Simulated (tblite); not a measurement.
## Geometry relaxation of C5H9ClSi2 (part 1 of 2)

The run: geometry relaxation of C5H9ClSi2. Method and program: GFN2-xTB geometry optimisation, gas phase (tblite 0.8.0).

It belongs to a series of runs on one base structure; here: constitutional isomer.

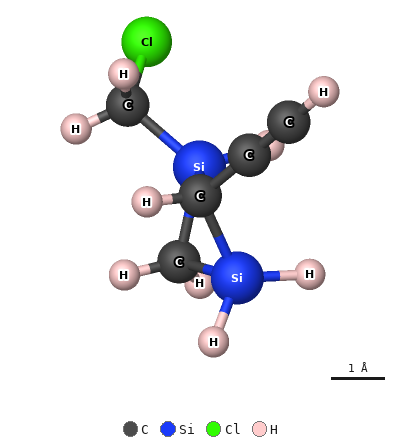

**Figure 1.** The input geometry (ball-and-stick view, seen at a tilt).

Input file:
```
{"job": {"kind": "relax", "xc": "GFN2-xTB", "basis": "xTB"}, "charge": 0, "multiplicity": 1}
C     -0.490500     3.116700     0.503200
C     -0.127700     1.993400     0.596600
C      0.316700     0.615000     0.738700
Si     1.924900     0.278300    -0.099200
C      1.189600    -1.438900    -0.432900
Si    -0.437100    -0.498500    -0.601600
C     -1.927900    -1.312900     0.090300
Cl    -3.161900    -1.612500    -1.147100
H     -0.829500     4.136700     0.431100
H      0.244100     0.162200     1.739700
H      2.125000     0.955700    -1.373400
H      3.082700     0.101500     0.767800
H      1.228700    -2.044400     0.494000
H      1.571600    -1.903800    -1.354400
H     -0.585800     0.201500    -1.882400
H     -2.407200    -0.556500     0.795100
H     -1.722800    -2.181400     0.724600
```

The first line tells a small driver script what to run in tblite; the rest is the geometry in Å.

Run on 1 CPU thread, shared host.

Launched with:
```bash
OMP_NUM_THREADS=1 python <driver script> task.json out
```

The program's output:
```
step      E/eV     max force
  0    -630.01419    2.628
  1    -630.07722    6.491
  2    -630.31601    1.141
  3    -630.38956    0.875
  4    -630.51472    0.615
  5    -630.56911    0.497
  6    -630.59437    0.439
  7    -630.61478    0.524
  8    -630.63736    0.511
  9    -630.65963    0.437
 10    -630.67633    0.341
 11    -630.68904    0.327
 12    -630.69971    0.291
 13    -630.71026    0.342
 14    -630.72128    0.359
 15    -630.72947    0.241
 16    -630.73450    0.148
 17    -630.73798    0.147
 18    -630.74097    0.140
 19    -630.74468    0.190
 20    -630.74968    0.262
 21    -630.75505    0.243
 22    -630.75918    0.178
 23    -630.76183    0.117
 24    -630.76402    0.141
 25    -630.76659    0.163
 26    -630.76909    0.130
 27    -630.77070    0.092
 28    -630.77158    0.061
 29    -630.77236    0.069
 30    -630.77343    0.097
 31    -630.77482    0.145
 32    -630.77639    0.142
 33    -630.77798    0.109
 34    -630.77968    0.098
 35    -630.78172    0.109
 36    -630.78424    0.168
 37    -630.78728    0.175
 38    -630.79084    0.200
 39    -630.79491    0.189
 40    -630.79945    0.171
 41    -630.80439    0.193
 42    -630.80940    0.165
 43    -630.81392    0.143
 44    -630.81743    0.123
 45    -630.82041    0.146
 46    -630.82348    0.132
 47    -630.82668    0.125
 48    -630.82916    0.225
 49    -630.83299    0.191
 50    -630.83725    0.162
 51    -630.84568    0.120
 52    -630.84729    0.094
 53    -630.84978    0.096
 54    -630.85182    0.110
 55    -630.85472    0.143
 56    -630.85683    0.112
 57    -630.85799    0.166
 58    -630.85922    0.096
 59    -630.86012    0.079
 60    -630.86177    0.103
 61    -630.86419    0.131
 62    -630.86649    0.093
 63    -630.86844    0.083
 64    -630.86972    0.079
 65    -630.87078    0.068
 66    -630.87174    0.061
 67    -630.87253    0.063
 68    -630.87248    0.199
 69    -630.87377    0.083
 70    -630.87436    0.049
 71    -630.87497    0.040
 72    -630.87547    0.068
 73    -630.87588    0.043
 74    -630.87645    0.078
 75    -630.87703    0.054
 76    -630.87745    0.035
 77    -630.87765    0.031
 78    -630.87787    0.058
 79    -630.87815    0.046
 80    -630.87853    0.038
 81    -630.87874    0.031
 82    -630.87887    0.028
 83    -630.87896    0.034
 84    -630.87907    0.023
 85    -630.87916    0.022
 86    -630.87923    0.018
 87    -630.87928    0.017
 88    -630.87934    0.021
 89    -630.87942    0.015
 90    -630.87950    0.025
 91    -630.87957    0.026
 92    -630.87963    0.029
 93    -630.87970    0.021
 94    -630.87977    0.019
 95    -630.87983    0.020
 96    -630.87988    0.022
 97    -630.87993    0.024
 98    -630.87998    0.018
 99    -630.88002    0.013
100    -630.88004    0.013
101    -630.88007    0.018
102    -630.88010    0.016
103    -630.88014    0.011
104    -630.88017    0.015
105    -630.88020    0.016
106    -630.88024    0.018
107    -630.88028    0.012
108    -630.88031    0.010
109    -630.88032    0.006
```

Trajectory as extended XYZ (Å, eV, eV/Å), 28 of the 110 frames kept, from step=0 to step=109:
```
17
Properties=species:S:1:pos:R:3:forces:R:3 step=0 energy=-630.01419
C    -0.4905    3.1167    0.5032   -0.8340   2.4880  -0.1360
C    -0.1277    1.9934    0.5966    0.5960  -2.2040   1.0760
C     0.3167    0.6150    0.7387   -1.2620   1.7950   0.1130
Si    1.9249    0.2783   -0.0992    2.1090  -0.6120  -0.0190
C     1.1896   -1.4389   -0.4329    0.3530  -0.3270  -0.7440
Si   -0.4371   -0.4985   -0.6016    0.4230  -0.1100  -0.6430
C    -1.9279   -1.3129    0.0903   -1.8080   0.6490   1.6860
Cl   -3.1619   -1.6125   -1.1471    0.0530  -0.3520   0.0640
H    -0.8295    4.1367    0.4311    0.3300  -0.9360  -0.0400
H     0.2441    0.1622    1.7397   -0.0910   0.6360  -0.2810
H     2.1250    0.9557   -1.3734    0.0780   0.1640   0.1570
H     3.0827    0.1015    0.7678    0.2140   0.3190   0.0210
H     1.2287   -2.0444    0.4940    0.1040  -0.0160  -1.0080
H     1.5716   -1.9038   -1.3544   -0.1520  -0.4140   0.8610
H    -0.5858    0.2015   -1.8824   -0.1830  -0.1400   0.1230
H    -2.4072   -0.5565    0.7951    0.3290  -0.8370  -0.6990
H    -1.7228   -2.1814    0.7246   -0.2600  -0.1020  -0.5310
17
Properties=species:S:1:pos:R:3:forces:R:3 step=4 energy=-630.51472
C    -0.5004    3.1398    0.5085   -0.0630   0.1720   0.0260
C    -0.1442    2.0123    0.6741    0.2360  -0.5150   0.1360
C     0.3060    0.6611    0.7047    0.0340   0.2990   0.0810
Si    1.9992    0.2422   -0.0934    0.4330   0.2480   0.2300
C     1.2076   -1.4280   -0.4641    0.0430  -0.3310  -0.5160
Si   -0.4436   -0.5179   -0.6075    0.1050   0.2310  -0.1610
C    -1.9786   -1.2957    0.1291   -0.4150   0.1830   0.3390
Cl   -3.1654   -1.6459   -1.1390   -0.1140  -0.1940   0.0020
H    -0.8223    4.1217    0.4229   -0.1550   0.4570  -0.0250
H     0.2328    0.2242    1.7133    0.0100   0.2680  -0.2550
H     2.1404    0.9708   -1.3565    0.1920   0.0380   0.2240
H     3.1426    0.1280    0.7967    0.1850   0.1910   0.0180
H     1.2382   -2.0591    0.4150    0.0360  -0.2450  -0.0590
H     1.5767   -1.9686   -1.3250    0.0010  -0.2150   0.0510
H    -0.6069    0.1901   -1.8830   -0.1820  -0.1980   0.0890
H    -2.4349   -0.5634    0.8047   -0.1130  -0.2960  -0.0880
H    -1.7543   -2.1996    0.6895   -0.2340  -0.0910  -0.0920
17
Properties=species:S:1:pos:R:3:forces:R:3 step=8 energy=-630.63736
C    -0.5091    3.1609    0.5207   -0.0060   0.0930   0.0390
C    -0.1350    2.0344    0.7005    0.0890   0.3530  -0.3590
C     0.3344    0.6940    0.6832    0.0630  -0.0320  -0.0380
Si    2.0550    0.2411   -0.0626   -0.1790  -0.2860  -0.0700
C     1.2218   -1.4436   -0.5105    0.0570   0.1260   0.2600
Si   -0.4434   -0.5084   -0.6035   -0.0380  -0.1690   0.1770
C    -2.0178   -1.2859    0.1474    0.1760  -0.1830  -0.2690
Cl   -3.1891   -1.6894   -1.1333   -0.0410   0.0170   0.0170
H    -0.8352    4.1566    0.4223    0.0070  -0.1340   0.1010
H     0.2321    0.2778    1.6827    0.0670  -0.1070   0.1700
H     2.1896    0.9882   -1.3108    0.2390   0.0720   0.1050
H     3.2117    0.1716    0.8201    0.0520   0.0880   0.0000
H     1.2448   -2.0979    0.3637   -0.0290   0.0270  -0.0710
H     1.5877   -2.0377   -1.3379   -0.0370   0.1440  -0.1470
H    -0.6534    0.1568   -1.8827   -0.1630  -0.0650  -0.0720
H    -2.4925   -0.5881    0.8243   -0.2100   0.0050   0.0860
H    -1.8088   -2.2185    0.6666   -0.0480   0.0510   0.0700
17
Properties=species:S:1:pos:R:3:forces:R:3 step=12 energy=-630.69971
C    -0.5121    3.1901    0.5345    0.0730  -0.0590  -0.0170
C    -0.0889    2.0718    0.6301    0.0740  -0.2110   0.0900
C     0.3543    0.7122    0.6791   -0.0460  -0.0470  -0.1120
Si    2.0687    0.2101   -0.0502    0.1280   0.1380   0.0070
C     1.2326   -1.4511   -0.5107   -0.1540  -0.0070  -0.0590
Si   -0.4445   -0.5168   -0.5828   -0.1170   0.0030  -0.0300
C    -2.0337   -1.2998    0.1357   -0.1480  -0.0180   0.1650
Cl   -3.2135   -1.7093   -1.1336    0.0400   0.0050  -0.0780
H    -0.8514    4.1772    0.4445   -0.0090   0.0330   0.0330
H     0.2500    0.2929    1.6896    0.0010   0.2730  -0.1020
H     2.2748    1.0087   -1.2569    0.1270  -0.0160   0.0150
H     3.2438    0.2140    0.8215   -0.0730  -0.0440   0.0060
H     1.2437   -2.1253    0.3431    0.0470  -0.0690  -0.0030
H     1.5796   -2.0239   -1.3699   -0.0640   0.2150   0.0870
H    -0.7153    0.1119   -1.8825   -0.0330  -0.1140   0.1140
H    -2.5498   -0.6275    0.8243    0.0740   0.0140  -0.1300
H    -1.8452   -2.2232    0.6741    0.0810  -0.0960   0.0130
17
Properties=species:S:1:pos:R:3:forces:R:3 step=16 energy=-630.73450
C    -0.4955    3.1937    0.5387    0.0230   0.0290  -0.0400
C    -0.0570    2.0788    0.6023   -0.1290   0.0690  -0.0220
C     0.3611    0.7162    0.6483    0.0440   0.1010   0.0320
Si    2.0879    0.2052   -0.0468   -0.1010   0.0640   0.0140
C     1.2113   -1.4429   -0.5040    0.0740   0.0050   0.0280
Si   -0.4733   -0.5326   -0.5650    0.0400   0.0460   0.0690
C    -2.0606   -1.3240    0.1471    0.0600  -0.0340  -0.0260
Cl   -3.2172   -1.7216   -1.1495    0.0530  -0.0530  -0.0180
H    -0.8557    4.1783    0.4690    0.0710  -0.0620   0.0340
H     0.2615    0.3598    1.6777    0.0070   0.0030   0.0160
H     2.3606    1.0208   -1.2254    0.0580  -0.0300  -0.0860
H     3.2542    0.2278    0.8322   -0.0490  -0.1080   0.0850
H     1.2531   -2.1530    0.3202    0.0160   0.0010   0.0070
H     1.5606   -1.9710   -1.3810   -0.0230   0.0020  -0.1330
H    -0.7650    0.0615   -1.8654   -0.0420  -0.0090  -0.0580
H    -2.5798   -0.6384    0.8093   -0.0230   0.0020   0.0750
H    -1.8533   -2.2466    0.6824   -0.0780  -0.0270   0.0220
17
Properties=species:S:1:pos:R:3:forces:R:3 step=20 energy=-630.74968
C    -0.4834    3.2071    0.5293   -0.0300   0.0840  -0.0070
C    -0.0695    2.0861    0.5856    0.0370  -0.0360   0.0320
C     0.3670    0.7361    0.6445   -0.0850  -0.1020  -0.0010
Si    2.0850    0.2198   -0.0460    0.1400  -0.0650  -0.0520
C     1.2169   -1.4371   -0.5026   -0.0400   0.0430  -0.1050
Si   -0.4750   -0.5294   -0.5475   -0.0090  -0.0620  -0.0760
C    -2.0632   -1.3375    0.1542   -0.0270   0.0400   0.0660
Cl   -3.2008   -1.7403   -1.1607    0.0720  -0.0140   0.0200
H    -0.8452    4.1835    0.4875   -0.0540   0.2550  -0.0260
H     0.2698    0.3914    1.6778    0.0210  -0.0150   0.0310
H     2.4133    1.0138   -1.2316   -0.0110  -0.0630   0.0220
H     3.2368    0.2023    0.8583   -0.0920  -0.0600   0.0410
H     1.2645   -2.1638    0.3096    0.0620   0.0500  -0.1060
H     1.5425   -1.9392   -1.4107   -0.0260   0.0340   0.1020
H    -0.7963    0.0334   -1.8648    0.0230  -0.0260   0.0930
H    -2.5934   -0.6508    0.8147    0.0220  -0.0830  -0.0360
H    -1.8760   -2.2635    0.6925   -0.0010   0.0190   0.0030
17
Properties=species:S:1:pos:R:3:forces:R:3 step=24 energy=-630.76402
C    -0.4760    3.2345    0.5188   -0.0200  -0.0050   0.0380
C    -0.0833    2.1024    0.5774    0.0320   0.0960  -0.0110
C     0.3605    0.7473    0.6371    0.0080   0.0830  -0.0230
Si    2.0949    0.2223   -0.0517   -0.1330  -0.0060   0.0450
C     1.2157   -1.4210   -0.5159   -0.0240  -0.0180  -0.0210
Si   -0.4812   -0.5380   -0.5353   -0.0400   0.0210   0.0680
C    -2.0659   -1.3509    0.1685    0.0100  -0.0560  -0.0120
Cl   -3.1695   -1.7637   -1.1697   -0.0080  -0.0020  -0.0140
H    -0.8362    4.2210    0.5007    0.0550  -0.0560  -0.0440
H     0.2817    0.4214    1.6807    0.0090  -0.0310  -0.0580
H     2.4655    0.9945   -1.2369   -0.0100  -0.0220   0.0400
H     3.2040    0.1615    0.8988   -0.0250  -0.0190   0.0330
H     1.2897   -2.1642    0.2754    0.0320   0.0100  -0.0110
H     1.5227   -1.9067   -1.4323    0.0500  -0.0390  -0.0900
H    -0.8242    0.0026   -1.8507    0.0150   0.0350   0.0010
H    -2.6080   -0.6717    0.8202   -0.0430   0.0230   0.0070
H    -1.8974   -2.2793    0.7051    0.0910  -0.0120   0.0520
17
Properties=species:S:1:pos:R:3:forces:R:3 step=28 energy=-630.77158
C    -0.4780    3.2526    0.5217    0.0110  -0.0080   0.0130
C    -0.0782    2.1232    0.5706    0.0180  -0.0300   0.0100
C     0.3552    0.7646    0.6296    0.0040  -0.0220  -0.0070
Si    2.0819    0.2214   -0.0466    0.0350  -0.0230  -0.0200
C     1.2087   -1.4179   -0.5332    0.0350   0.0000   0.0120
Si   -0.4914   -0.5381   -0.5210    0.0240   0.0160  -0.0370
C    -2.0682   -1.3656    0.1789    0.0090   0.0180   0.0130
Cl   -3.1530   -1.7779   -1.1756    0.0030  -0.0500   0.0340
H    -0.8230    4.2422    0.4959    0.0190   0.0130  -0.0330
H     0.2894    0.4298    1.6707   -0.0410   0.0330  -0.0020
H     2.4892    0.9776   -1.2276   -0.0060   0.0230   0.0260
H     3.1739    0.1350    0.9255   -0.0490   0.0010   0.0020
H     1.3105   -2.1622    0.2531   -0.0300  -0.0420  -0.0110
H     1.5207   -1.8940   -1.4572   -0.0320   0.0380   0.0060
H    -0.8342   -0.0055   -1.8388   -0.0040   0.0540  -0.0150
H    -2.6228   -0.6848    0.8206   -0.0190  -0.0300   0.0070
H    -1.8876   -2.2884    0.7234    0.0230   0.0090   0.0000
17
Properties=species:S:1:pos:R:3:forces:R:3 step=32 energy=-630.77639
C    -0.4731    3.2612    0.5278    0.0350   0.0020  -0.0370
C    -0.0695    2.1327    0.5659   -0.0140   0.0080  -0.0520
C     0.3549    0.7719    0.6213   -0.0050  -0.0130   0.0320
Si    2.0795    0.2146   -0.0475    0.0010   0.0540   0.0520
C     1.2104   -1.4167   -0.5388   -0.1370  -0.0200  -0.0320
Si   -0.4933   -0.5333   -0.5213   -0.0450  -0.0040  -0.0260
C    -2.0647   -1.3726    0.1885    0.0120   0.0100  -0.0120
Cl   -3.1403   -1.8081   -1.1674    0.0140  -0.0570   0.0250
H    -0.8039    4.2550    0.4817    0.0080   0.0080   0.0040
H     0.2801    0.4483    1.6637   -0.0090  -0.0340   0.0400
H     2.5076    0.9769   -1.2130    0.0120   0.0430  -0.0250
H     3.1394    0.1168    0.9494    0.0650   0.0000   0.0620
H     1.3136   -2.1772    0.2322   -0.0260  -0.0150  -0.0360
H     1.5083   -1.8708   -1.4769    0.0080  -0.0130  -0.0070
H    -0.8444    0.0082   -1.8365    0.0070   0.0140   0.0280
H    -2.6407   -0.7032    0.8245    0.0510  -0.0150  -0.0030
H    -1.8708   -2.2916    0.7365    0.0210   0.0310  -0.0130
17
Properties=species:S:1:pos:R:3:forces:R:3 step=36 energy=-630.78424
C    -0.4553    3.2762    0.5244    0.0420   0.0320  -0.0920
C    -0.0590    2.1446    0.5472   -0.0270  -0.0340   0.0100
C     0.3486    0.7778    0.6198   -0.0440   0.0080   0.0130
Si    2.0740    0.2114   -0.0351   -0.0290  -0.0750   0.0160
C     1.1852   -1.4170   -0.5572    0.1390   0.0950  -0.0060
Si   -0.5061   -0.5213   -0.5287   -0.0020   0.0530   0.0700
C    -2.0535   -1.3802    0.1978   -0.0210  -0.0640  -0.0180
Cl   -3.1180   -1.8762   -1.1436   -0.0160  -0.0470  -0.0310
H    -0.7690    4.2753    0.4548    0.0130  -0.0300   0.0280
H     0.2580    0.4609    1.6640    0.0020  -0.0100   0.0040
H     2.5274    0.9875   -1.1912   -0.0150  -0.0470   0.1010
H     3.1011    0.0897    1.0008    0.0230   0.0080  -0.0460
H     1.3030   -2.2031    0.1876   -0.0860   0.0580  -0.0390
H     1.4909   -1.8425   -1.5071   -0.0260  -0.0030  -0.0180
H    -0.8538    0.0463   -1.8297   -0.0400   0.0050  -0.0290
H    -2.6517   -0.7323    0.8320    0.0340   0.0800   0.0080
H    -1.8286   -2.2851    0.7542    0.0550  -0.0290   0.0290
17
Properties=species:S:1:pos:R:3:forces:R:3 step=40 energy=-630.79945
C    -0.4012    3.3022    0.4811    0.0150  -0.0390  -0.0510
C    -0.0532    2.1555    0.5162   -0.0040   0.0100   0.1330
C     0.3263    0.7847    0.6263    0.0710  -0.0210   0.0060
Si    2.0601    0.1927    0.0008    0.0400   0.0490   0.0650
C     1.1620   -1.3931   -0.5952   -0.0990  -0.0690  -0.0750
Si   -0.5330   -0.4880   -0.5320    0.0550  -0.0810  -0.1400
C    -2.0378   -1.4094    0.2098    0.0700   0.0410   0.0350
Cl   -3.0821   -2.0150   -1.1059    0.0420   0.0250   0.0830
H    -0.7043    4.3024    0.4180    0.0060   0.0640  -0.0240
H     0.2167    0.4794    1.6719   -0.0230   0.0480   0.0010
H     2.5567    0.9958   -1.1201   -0.0160  -0.0610   0.1140
H     3.0500    0.0476    1.0751   -0.0240  -0.0080  -0.1080
H     1.2489   -2.2284    0.0981   -0.0300   0.0920   0.0480
H     1.4520   -1.7884   -1.5638    0.0250   0.0770  -0.0300
H    -0.8837    0.1141   -1.8213   -0.0700  -0.0500   0.0470
H    -2.6488   -0.7618    0.8397    0.0060  -0.0950  -0.1090
H    -1.7357   -2.2781    0.7914   -0.0650   0.0180   0.0060
17
Properties=species:S:1:pos:R:3:forces:R:3 step=44 energy=-630.81743
C    -0.3342    3.3514    0.4192   -0.0260  -0.0120   0.0290
C    -0.0411    2.1906    0.4970    0.0550   0.0000   0.0080
C     0.3091    0.8086    0.6218   -0.0850   0.0300   0.0180
Si    2.0412    0.1706    0.0498   -0.0840  -0.0330  -0.0330
C     1.1236   -1.3635   -0.6620    0.0230   0.0590   0.0270
Si   -0.5610   -0.4703   -0.5400   -0.0570   0.0800   0.0610
C    -2.0057   -1.4580    0.2377    0.0350  -0.0140  -0.0440
Cl   -3.0073   -2.1860   -1.0521    0.0770   0.0230   0.0450
H    -0.6134    4.3639    0.3776    0.0530  -0.0940  -0.0580
H     0.1747    0.5411    1.6742   -0.0440  -0.0480   0.0050
H     2.6440    0.9765   -1.0021    0.0310   0.0560  -0.0340
H     2.9567   -0.0356    1.1684    0.0730  -0.0630   0.0080
H     1.2032   -2.2398   -0.0233    0.0150  -0.0050  -0.0260
H     1.4004   -1.6736   -1.6645    0.0870  -0.0050   0.0390
H    -0.9707    0.1528   -1.7945   -0.1040  -0.0120  -0.0500
H    -2.6717   -0.8338    0.8274    0.0010  -0.0070   0.0040
H    -1.6548   -2.2830    0.8555   -0.0500   0.0450   0.0010
17
Properties=species:S:1:pos:R:3:forces:R:3 step=48 energy=-630.82916
C    -0.2805    3.3623    0.3685   -0.0160   0.0350   0.0450
C    -0.0177    2.2015    0.5039   -0.0070  -0.0730  -0.0350
C     0.2701    0.8112    0.6409    0.1150  -0.0840   0.0160
Si    2.0049    0.1465    0.0929    0.0990   0.0950   0.0630
C     1.0864   -1.3291   -0.7118   -0.0350   0.0660   0.0050
Si   -0.5943   -0.4236   -0.5639    0.0420  -0.0350  -0.0710
C    -1.9586   -1.4835    0.2464   -0.0890   0.1070   0.0770
Cl   -2.9282   -2.3277   -0.9764   -0.0300  -0.0890  -0.2040
H    -0.5169    4.3789    0.2994    0.0070   0.0990  -0.0580
H     0.1007    0.5430    1.6864   -0.0530  -0.0480   0.0320
H     2.6611    0.9861   -0.9036   -0.0070   0.0360  -0.0120
H     2.9082   -0.1118    1.2184   -0.0280  -0.0610  -0.0470
H     1.1356   -2.2375   -0.1202    0.0180  -0.0620   0.0380
H     1.3966   -1.5966   -1.7150    0.0440   0.0180  -0.0380
H    -1.0490    0.2258   -1.7918   -0.0870  -0.0510   0.0140
H    -2.6599   -0.8823    0.8132   -0.0720   0.1110   0.0940
H    -1.5655   -2.2513    0.9029    0.0990  -0.0650   0.0790
17
Properties=species:S:1:pos:R:3:forces:R:3 step=52 energy=-630.84729
C    -0.2454    3.3885    0.3477    0.0320   0.0540   0.0060
C     0.0013    2.2237    0.4912   -0.0450  -0.0640  -0.0380
C     0.2580    0.8242    0.6459   -0.0100   0.0430  -0.0240
Si    1.9977    0.1468    0.1230   -0.0330  -0.0090   0.0020
C     1.0684   -1.2846   -0.7511    0.0230  -0.0210  -0.0420
Si   -0.6260   -0.4072   -0.5665    0.0360  -0.0610   0.0250
C    -1.9500   -1.5081    0.2782    0.0070   0.0410  -0.0150
Cl   -2.8339   -2.4358   -0.9668    0.0430   0.0400   0.0200
H    -0.4342    4.4170    0.2435    0.0140  -0.0910  -0.0100
H     0.0522    0.5684    1.6908    0.0140  -0.0250  -0.0480
H     2.7364    0.9780   -0.8249   -0.0510   0.0490   0.0360
H     2.8436   -0.2180    1.2575    0.0410  -0.0240   0.0390
H     1.1268   -2.2294   -0.2141   -0.0080   0.0240  -0.0040
H     1.3974   -1.4933   -1.7647   -0.0450   0.0240  -0.0030
H    -1.1795    0.2093   -1.7755    0.0090  -0.0380   0.0860
H    -2.6908   -0.9217    0.8159   -0.0360  -0.0250  -0.0060
H    -1.5289   -2.2456    0.9600    0.0070   0.0820  -0.0240
```

The GFN2-xTB geometry optimisation behind this (17 atoms in its input) took 1.8 s of wall time on one thread of Arm Neoverse N1, with a peak memory of 0.18 GiB. The machine was shared with other jobs.
